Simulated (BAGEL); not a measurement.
**C3H4OS (SMILES C#CS(C)=O) at B3LYP/6-31G(d) (density fitting with qzvpp-jkfit, spherical functions)**

Aim: the energy change on altering one bond length of C3H4OS at B3LYP/6-31G* (density fitting with qzvpp-jkfit, spherical functions), from 2 runs. 

The results are computed with BAGEL 1.2.2.

3 further runs of the same task are left out: 1 that didn't finish, 2 set aside as unsound or not needed.

### 1 The system as given

C3H4OS has 9 atoms, charge 0, and is taken as a singlet. As SMILES, `C#CS(C)=O`. The shape is that of a PBE0-D4/def2-TZVP optimisation.

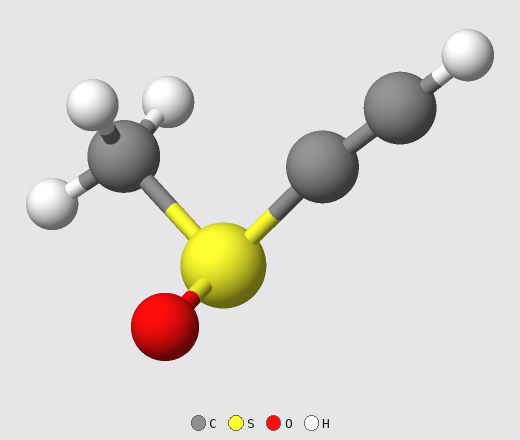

The structure, seen from a chosen angle (carbon grey, sulfur yellow, oxygen red, hydrogen white).

### 2 A single-point energy at B3LYP/6-31G(d) (density fitting with qzvpp-jkfit, spherical functions)

File dft.json:

```json
{ "bagel": [

{
  "title": "molecule",
  "basis": "6-31gs.json",
  "df_basis": "qzvpp-jkfit",
  "angstrom": true,
  "geometry": [
    { "atom": "C", "xyz": [   -2.146900,    0.122800,    0.836600 ] },
    { "atom": "C", "xyz": [   -1.125200,    0.383300,    0.257500 ] },
    { "atom": "S", "xyz": [    0.233800,    0.915800,   -0.670800 ] },
    { "atom": "C", "xyz": [    1.163100,   -0.617600,   -0.488800 ] },
    { "atom": "O", "xyz": [    0.958000,    1.958500,    0.074000 ] },
    { "atom": "H", "xyz": [   -3.042600,   -0.113900,    1.363200 ] },
    { "atom": "H", "xyz": [    1.362100,   -0.785900,    0.568900 ] },
    { "atom": "H", "xyz": [    0.591500,   -1.438800,   -0.922200 ] },
    { "atom": "H", "xyz": [    2.095000,   -0.470300,   -1.035500 ] }
  ]
},
{
  "title": "ks",
  "xc_func": "b3lyp"
},
{
  "title": "print",
  "file": "orbitals.molden",
  "orbitals": true
}

]}
```

The basis set 6-31G* is read from a file made from the Basis Set Exchange's data (not shown).

Command:

```
$ BAGEL_NUM_THREADS=1 BAGEL dft.json > dft.out
```

The log of the run:

```text
* using 1 threads per process

  ===============================================================
  ===============================================================

  *** Geometry ***

  { "atom" : "C", "xyz" : [     -4.057053,      0.232058,      1.580945 ] },
  { "atom" : "C", "xyz" : [     -2.126320,      0.724332,      0.486604 ] },
  { "atom" : "S", "xyz" : [      0.441818,      1.730611,     -1.267628 ] },
  { "atom" : "C", "xyz" : [      2.197940,     -1.167095,     -0.923698 ] },
  { "atom" : "O", "xyz" : [      1.810358,      3.701029,      0.139840 ] },
  { "atom" : "H", "xyz" : [     -5.749681,     -0.215240,      2.576075 ] },
  { "atom" : "H", "xyz" : [      2.573996,     -1.485136,      1.075065 ] },
  { "atom" : "H", "xyz" : [      1.117773,     -2.718938,     -1.742705 ] },
  { "atom" : "H", "xyz" : [      3.958976,     -0.888738,     -1.956811 ] },

  Number of auxiliary basis functions:      502

  Since a DF basis is specified, we compute 2- and 3-index integrals:
    o Being stored without compression. Storage requirement is 0.027 GB

  Number of basis functions:       82
  Number of electrons      :       46

    * METHOD: MOLECULE                             0.25

  *** Kohn-Sham DFT ***

    * Removing 16845 points whose weight is below 1.00e-10
    * Grid points: 117309

  === Nuclear Repulsion ===
   213.9930747147

       - DIIS with orbital gradients will be used.

  === KS iteration (b3lyp / 6-31gs.json) ===
      0       -521.11550493          0.10787164           0.40
      1       -421.02904031          0.22412614           0.38
      2       -469.16462881          0.11686879           0.38
      3       -526.91292696          0.15191806           0.38
      4       -550.62177112          0.13518832           0.38
      5       -563.93269606          0.13584330           0.38
      6       -562.49275472          0.14242259           0.39
      7       -564.36569918          0.13803725           0.39
      8       -505.08266463          0.20628783           0.39
      9       -569.28040452          0.19374922           0.39
     10       -588.45949869          0.05071388           0.39
     11       -588.25569394          0.05893572           0.39
     12       -589.97649002          0.00366868           0.39
     13       -589.97977132          0.00365118           0.39
     14       -589.98420706          0.00215720           0.39
     15       -589.98644063          0.00038215           0.39
     16       -589.98651584          0.00012123           0.39
     17       -589.98651864          0.00010583           0.39
     18       -589.98652418          0.00002368           0.39
     19       -589.98652443          0.00000742           0.39
     20       -589.98652445          0.00000257           0.40
     21       -589.98652446          0.00000152           0.39
     22       -589.98652446          0.00000043           0.39
     23       -589.98652446          0.00000021           0.38
     24       -589.98652446          0.00000010           0.38
     25       -589.98652446          0.00000003           0.38
     26       -589.98652446          0.00000001           0.38
     27       -589.98652446          0.00000000           0.38
    * SCF iteration converged.

    * Permanent dipole moment:
           (    0.528777,     1.332984,     0.206687) a.u.

    * METHOD: KS                                  11.43

    * METHOD: PRINT                                0.01

  ===============================================================
```

It took 12 s on 1 thread of Arm Neoverse V2, shared host; peak memory 0.46 GiB.

### 3 The distorted shape, same level

File dft.json:

```json
{ "bagel" : [

{
  "title" : "molecule",
  "basis" : "6-31gs.json",
  "df_basis" : "qzvpp-jkfit",
  "angstrom" : "true",
  "geometry" : [
    { "atom" : "C", "xyz" : [   -2.246399,    0.206949,    0.307755 ] },
    { "atom" : "C", "xyz" : [   -1.224699,    0.467449,   -0.271345 ] },
    { "atom" : "S", "xyz" : [    0.134301,    0.999949,   -1.199645 ] },
    { "atom" : "C", "xyz" : [    1.063601,   -0.533451,   -1.017645 ] },
    { "atom" : "O", "xyz" : [    0.858501,    2.042649,   -0.454845 ] },
    { "atom" : "H", "xyz" : [   -3.142099,   -0.029751,    0.834355 ] },
    { "atom" : "H", "xyz" : [    1.362100,   -0.785900,    0.568900 ] },
    { "atom" : "H", "xyz" : [    0.492001,   -1.354651,   -1.451045 ] },
    { "atom" : "H", "xyz" : [    1.995501,   -0.386151,   -1.564345 ] }
  ]
},
{ "title" : "ks", "xc_func" : "b3lyp" },
{ "title" : "print", "file" : "orbitals.molden", "orbitals" : "true" }

]}
```

The basis set 6-31G* is read from a file made from the Basis Set Exchange's data (not shown).

Command:

```
$ BAGEL_NUM_THREADS=1 BAGEL dft.json > dft.out
```

The log of the run:

```text
* using 1 threads per process

  ===============================================================
  ===============================================================

  *** Geometry ***

  { "atom" : "C", "xyz" : [     -4.245079,      0.391077,      0.581573 ] },
  { "atom" : "C", "xyz" : [     -2.314346,      0.883351,     -0.512768 ] },
  { "atom" : "S", "xyz" : [      0.253792,      1.889630,     -2.267000 ] },
  { "atom" : "C", "xyz" : [      2.009915,     -1.008076,     -1.923070 ] },
  { "atom" : "O", "xyz" : [      1.622332,      3.860047,     -0.859532 ] },
  { "atom" : "H", "xyz" : [     -5.937707,     -0.056221,      1.576702 ] },
  { "atom" : "H", "xyz" : [      2.573996,     -1.485136,      1.075065 ] },
  { "atom" : "H", "xyz" : [      0.929747,     -2.559919,     -2.742078 ] },
  { "atom" : "H", "xyz" : [      3.770950,     -0.729720,     -2.956184 ] },

  Number of auxiliary basis functions:      502

  Since a DF basis is specified, we compute 2- and 3-index integrals:
    o Being stored without compression. Storage requirement is 0.027 GB

  Number of basis functions:       82
  Number of electrons      :       46

    * METHOD: MOLECULE                             0.26

  *** Kohn-Sham DFT ***

    * Removing 16302 points whose weight is below 1.00e-10
    * Grid points: 117852

  === Nuclear Repulsion ===
   212.1510728510

       - DIIS with orbital gradients will be used.

  === KS iteration (b3lyp / 6-31gs.json) ===
      0       -521.47487441          0.10637560           0.42
      1       -414.55646413          0.22388270           0.40
      2       -469.78243540          0.11829989           0.39
      3       -536.68310403          0.15694515           0.39
      4       -551.78925942          0.14086594           0.38
      5       -547.39554777          0.14610989           0.38
      6       -547.40464951          0.14616661           0.37
      7       -546.69711193          0.14860348           0.39
      8       -494.43732093          0.20609708           0.39
      9       -567.09278991          0.16323480           0.38
     10       -589.52227059          0.02665046           0.37
     11       -587.98042016          0.05877199           0.37
     12       -589.87214923          0.00953814           0.37
     13       -589.88439056          0.00788324           0.37
     14       -589.91097393          0.00118460           0.37
     15       -589.91151960          0.00036501           0.37
     16       -589.91159255          0.00010626           0.37
     17       -589.91159384          0.00009483           0.37
     18       -589.91159907          0.00000525           0.37
     19       -589.91159907          0.00000546           0.37
     20       -589.91159908          0.00000121           0.37
     21       -589.91159908          0.00000043           0.37
     22       -589.91159908          0.00000014           0.37
     23       -589.91159908          0.00000003           0.37
     24       -589.91159908          0.00000002           0.37
     25       -589.91159908          0.00000001           0.37
    * SCF iteration converged.

    * Permanent dipole moment:
           (    0.612101,     1.245756,     0.313392) a.u.

    * METHOD: KS                                  10.38

    * METHOD: PRINT                                0.01

  ===============================================================
```

It took 11 s on 1 thread of Arm Neoverse V2, shared host; peak memory 0.46 GiB.

### 4 Results

Level: B3LYP/6-31G* (density fitting with qzvpp-jkfit, spherical functions).

| quantity | value |
| --- | --- |
| first shape: total energy | -589.98652 Eh |
| first shape: dipole moment | 3.68 D |
| first shape: HOMO energy | -6.47 eV |
| first shape: LUMO energy | -0.40 eV |
| first shape: HOMO–LUMO gap | 6.07 eV |
| distorted shape: total energy | -589.91160 Eh |
| distorted shape: dipole moment | 3.62 D |
| distorted shape: HOMO energy | -6.58 eV |
| distorted shape: LUMO energy | -1.04 eV |
| distorted shape: HOMO–LUMO gap | 5.54 eV |
| energy change with the C4–H7 bond stretched from 1.089 to 1.634 Å | 2.039 eV |

With the C4–H7 bond stretched from 1.089 to 1.634 Å the energy rises by 2.04 eV (47 kcal/mol). The first shape isn't relaxed at this level, so the change isn't measured from a minimum.
